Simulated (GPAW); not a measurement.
**Run report: GaCl$_{2}$F, property calculation**

The run: property calculation of GaCl$_{2}$F, SMILES [F][Ga]([Cl])[Cl]. Method and program: C09-vdW/plane waves, scalar-relativistic datasets (GPAW 26.7.0).

The atoms were displaced at random from an optimised geometry.

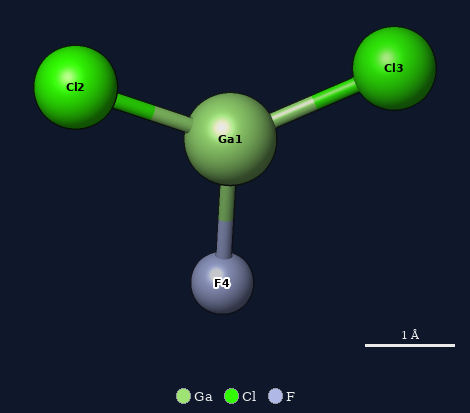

**Figure 1.** The input geometry (ball-and-stick view, seen at an oblique angle; atoms are numbered from 1 in the order of the input). Sticks mark near contacts.

The input (calc.py)
```python
import numpy as np
from ase.io import read
from ase.units import Debye
from gpaw import GPAW, PW

# Geometry
system = read('Cl2FGa.xyz')
system.center(vacuum=4.5)

# Calculator
calc = GPAW(mode=PW(600),
            mixer={'name': 'msr1', 'beta': 0.1, 'nmaxold': 3, 'weight': 1.0},
            maxiter=100,
            xc={'name': 'C09-vdW', 'backend': 'libvdwxc'},
            occupations={'name': 'fermi-dirac', 'width': 0.5},
            txt='-')
system.calc = calc

energy = system.get_potential_energy()
print(f'Energy = {energy:.5f} eV')
dipole = system.get_dipole_moment() / Debye
print(f'Dipole = {np.linalg.norm(dipole):.3f} D')
homo, lumo = calc.get_homo_lumo()
print(f'HOMO = {homo:.3f} eV')
print(f'LUMO: {lumo:.3f} eV')
print(f'Gap                     {lumo - homo:.3f} eV')
```

File Cl2FGa.xyz
```
4

Ga     0.085702     0.046513     0.053175
Cl     2.053462    -0.173656     0.035491
Cl    -1.156509     1.647788     0.103705
F     -0.809994    -1.576973     0.048530
```

Machine: 1 thread of Arm Neoverse V1, 24 GiB of memory available, shared host.

Launched with:
```bash
python3 -u calc.py | tee calc.out
```

The program's output
```
__  _  _
 | _ |_)|_||  |
 |__||  | ||/\| - 26.7.0

units:  Angstrom and eV
cores:  1
OpenMP: False

Versions:
  Python: 3.12.14
  ASE:    3.29.0
  Numpy:  2.5.5
  Scipy:  1.18.1
  Libxc:  7.0.0

        _gpaw.cpython-312-aarch64-linux-gnu.so

Input parameters:
  mode=PW(ecut=600.0),
  maxiter=100,
  mixer=MSR1(name='msr1', nmaxold=3, beta=0.1, reg=0.005, gb_scale=1.0, max_A=0.75, trust_scale=1.0, soft_lim=4.0, hard_lim=6.0, weight=1.0, sigma=0.015, g_ss=None),
  occupations=Occupations(name='fermi-dirac', width=0.5),
  xc=XC(name='C09-vdW', backend='libvdwxc')

Diagonalizing LCAO Hamiltonian
Converting LCAO to pw mode
         .-----------------------------.
        /|                             |
       / |                             |
      /  |                             |
     /   |                             |
    /    |                             |
   /     |                             |
  /      |                             |
 *       |       Cl                    |
 |       |                             |
 |       |         Ga   Cl             |
 |       .------F----------------------.
 |      /                             /
 |     /                             /
 |    /                             /
 |   /                             /
 |  /                             /
 | /                             /
 |/                             /
 *-----------------------------*

Atoms  # Å, Bohr magnetons
|   | symbol |        x |        y |        z |    initial magnetic moments |
|---|--------|----------|----------|----------|-----------------------------|
| 0 |     Ga | 5.742211 | 6.123486 | 4.517684 | ( 0.0000,  0.0000,  0.0000) |
| 1 |     Cl | 7.709971 | 5.903317 | 4.500000 | ( 0.0000,  0.0000,  0.0000) |
| 2 |     Cl | 4.500000 | 7.724761 | 4.568214 | ( 0.0000,  0.0000,  0.0000) |
| 3 |      F | 4.846515 | 4.500000 | 4.513039 | ( 0.0000,  0.0000,  0.0000) |

Unit cell  # Å
| periodic |         x |         y |        z |   lengths |    angles |
|----------|-----------|-----------|----------|-----------|-----------|
|       no | 12.209971 |  0.000000 | 0.000000 | 12.209971 | 90.000000 |
|       no |  0.000000 | 12.224761 | 0.000000 | 12.224761 | 90.000000 |
|       no |  0.000000 |  0.000000 | 9.068214 |  9.068214 | 90.000000 |

Number of symmetries: 1
Symmetry operations  # r_c * U_cc + t_c -> r_c
|   | kind |            matrix            |
|---|------|------------------------------|
| 0 |  E   |  1, 0, 0,  0, 1, 0,  0, 0, 1 |

BZ-sampling:
  Number of BZ points: 1
  Number of IBZ points: 1

  Monkhorst-Pack size: [1, 1, 1]
  Monkhorst-Pack shift: [0, 0, 0]

K-points  # in reciprocal-cell coordinates
|   |                                coordinates |     weight |
|---|--------------------------------------------|------------|
| 0 | (  0.00000000,   0.00000000,   0.00000000) | 1.00000000 |

Plane wave coefficients: 22599
Cutoff: 600.0 eV

Spin-components: 1 (collinear spins)
Bands:           16
Projectors:      20
Spin-degeneracy: 2
Datatype:        float64

  Storage: CPU
  Wave functions: 5_785_344 bytes (5_785_344 per core)
  Projectors: 10_124_352 bytes (10_124_352 per core)

Parallelization:
  kpt:    1
  domain: 1
  band:   1

Density:
  Valence electrons: 24.0
  Components: 1
  Grid points: [70 70 54]
  Charge: 0.0  # |e|

Potential:
  Grid points: [70 70 54]

species:
  Ga:
    name:    Gallium
    Z:       31.0
    valence: 3
    core:    28
    charge:  0.0  # [|e|]
    file:    Ga.PBE.gz
    compensation charges:
      type: gauss
      rc: 0.37  # [Å]
      lmax: 2
    cutoffs:
      filter: 2.06  # [Å]
      core: 4.17  # [Å]
    projectors
    | kind |    occ | energy [eV] | rcut [Å] |
    |------|--------|-------------|----------|
    |   4s |  2.000 |      -8.945 |    1.164 |
    |   4p |  1.000 |      -2.580 |    1.164 |
    |    s |        |      18.266 |    1.164 |
    |    p |        |      24.631 |    1.164 |
    |    d |        |       0.000 |    1.164 |

    Using partial waves for Ga as LCAO basis

  Cl:
    name:    Chlorine
    Z:       17.0
    valence: 7
    core:    10
    charge:  0.0  # [|e|]
    file:    Cl.PBE.gz
    compensation charges:
      type: gauss
      rc: 0.25  # [Å]
      lmax: 2
    cutoffs:
      filter: 1.40  # [Å]
      core: 1.49  # [Å]
    projectors
    | kind |    occ | energy [eV] | rcut [Å] |
    |------|--------|-------------|----------|
    |   3s |  2.000 |     -20.689 |    0.794 |
    |   3p |  5.000 |      -8.594 |    0.794 |
    |    s |        |       6.523 |    0.794 |
    |    p |        |      18.617 |    0.794 |
    |    d |        |       0.000 |    0.794 |

    Using partial waves for Cl as LCAO basis

  F:
    name:    Fluorine
    Z:       9.0
    valence: 7
    core:    2
    charge:  0.0  # [|e|]
    file:    F.PBE.gz
    compensation charges:
      type: gauss
      rc: 0.20  # [Å]
      lmax: 2
    cutoffs:
      filter: 1.14  # [Å]
      core: 0.74  # [Å]
    projectors
    | kind |    occ | energy [eV] | rcut [Å] |
    |------|--------|-------------|----------|
    |   2s |  2.000 |     -29.898 |    0.635 |
    |   2p |  5.000 |     -11.110 |    0.635 |
    |    s |        |      -2.687 |    0.635 |
    |    p |        |      16.102 |    0.635 |
    |    d |        |       0.000 |    0.635 |

    Using partial waves for F as LCAO basis

Reference energy: -80708.651106  # eV

eigensolver:
  PPCG
  Converge bands: occupied
  niter=2

density mixing:
  MSR1-Mixer
  Pratt-step length: 0.1
  Maximum mixing coefficient: 0.75
  Old densities: 3
  SVD Regularization: 0.005
  Good broyden scale: 1.0
  Trust region scale: 1.0
  Backstep threshold: 4.0
  History deletion threshold: 6.0
  No metric

occupation numbers:
  Fermi-Dirac:
    width: 0.5000  # eV

poisson solver:
  ecut: 4800.0  # eV

xc functional:
  name: vdW-C09 with libvdwxc
  Mode: serial
  Semilocal: GGA_X_C09X+LDA_C_PW with 2 nearest neighbor stencil
  Corresponding non-local functional: vdW-DF
  Local blocksize: 140 x 140 x 108
  PAW datasets: PBE

Initialization done in: 5.180 s

convergence criteria:
- Maximum [total energy] change in last 3 cyles: 0.0005 eV / valence electron
- Maximum integral of absolute [dens]ity change: 0.0001 electrons / valence electron
- Maximum integral of absolute [eigenst]ate change: 4e-08 eV^2 / valence electron
maximum number of iterations: 100

SCF iterations
|iter     |     time |      energy | eigst |  dens |
|---------|----------|-------------|-------|-------|
|iter:   1| 00:00:06 |   39.146139 | -0.15 |       |
|iter:   2| 00:00:09 |   39.809623 | -1.23 | -0.98 |
|iter:   3| 00:00:13 |   40.657181 | -0.67 | -1.07 |
|iter:   4| 00:00:18 |   40.689199 | -2.02 | -1.43 |
|iter:   5| 00:00:21 |   40.705052 | -2.53 | -1.74 |
|iter:   6| 00:00:25 |   40.705446 | -3.20 | -2.42 |
|iter:   7| 00:00:29 |   40.705524c| -4.77 | -2.89 |
|iter:   8| 00:00:33 |   40.705556c| -5.05 | -3.29 |
|iter:   9| 00:00:39 |   40.705523c| -6.33 | -3.99 |
|iter:  10| 00:00:43 |   40.705532c| -7.07 | -4.39c|
|iter:  11| 00:00:47 |   40.705529c| -7.78c| -4.70c|

Converged in 11 steps
SCF loop duration: 42.492 s (3.863 s/step)
Energy contributions relative to reference atoms: (reference = -80708.651106)

Energy contributions:
  Kinetic:          43.705032
  Coulomb:         -40.466360
  Zero:              0.367678
  External:          0.000000
  Xc:               37.155327
  Entropy:          -0.112296
  Spinorbit:         0.000000
  ----------------------------
  Free energy:      40.649381
  Extrapolated:     40.705529

dipole moment: (0.257082, 0.393886, -0.004626)  # |e|*Ang

Fermi level: -4.961
Eigenvalues  # (at kpt = [0.000, 0.000, 0.000])
| band index |      eig [eV] | occ [0-2] |
|------------|---------------|-----------|
|          0 |       -27.009 |     2.000 |
|        ... |               |           |
|          4 |       -10.095 |     2.000 |
|          5 |        -9.671 |     2.000 |
|          6 |        -9.045 |     1.999 |
|          7 |        -8.376 |     1.998 |
|          8 |        -8.360 |     1.998 |
|          9 |        -8.247 |     1.997 |
|         10 |        -8.212 |     1.997 |
|         11 |        -7.936 |     1.995 |
|         12 |        -2.450 |     0.013 |
|         13 |        -1.681 |     0.003 |
|         14 |        -0.306 |     0.000 |
|         15 |         0.251 |     0.000 |

Gap: 5.486 eV
Transition (v -> c):
  (s=0, k=0, n=11, [0.00, 0.00, 0.00]) -> (s=0, k=0, n=12, [0.00, 0.00, 0.00])
No difference between direct/indirect transitions
vacuum-level: 0.517  # V
Energy = 40.70553 eV
Dipole = 2.259 D
HOMO = -7.936 eV
LUMO: -2.450 eV
Gap                     5.486 eV
```

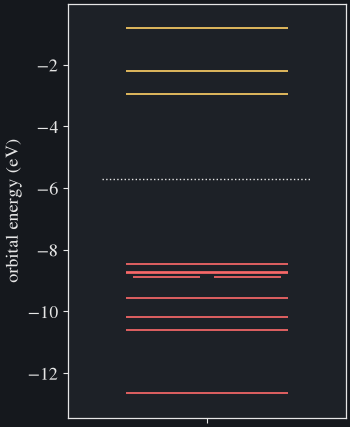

**Figure 2.** Orbital energies near the frontier; the dotted line parts filled from empty levels, and levels within 0.02 eV of each other stand side by side. Highest filled −8.45 eV, lowest empty −2.97 eV, 5.48 eV apart.

Summary

| quantity | value |
| --- | --- |
| outcome | converged |
| energy relative to the program's reference atoms | 40.7055 eV |
| HOMO | −8.45 eV |
| LUMO | −2.97 eV |
| dipole moment | 2.26 D |
| wall time | 49 s |
| peak memory | 0.96 GiB |

Notes

Settings noted for this run: smear set to fermi-dirac; width set to 0.5; mixer set to msr1; beta set to 0.1; nmaxold set to 3; weight set to 1.0.
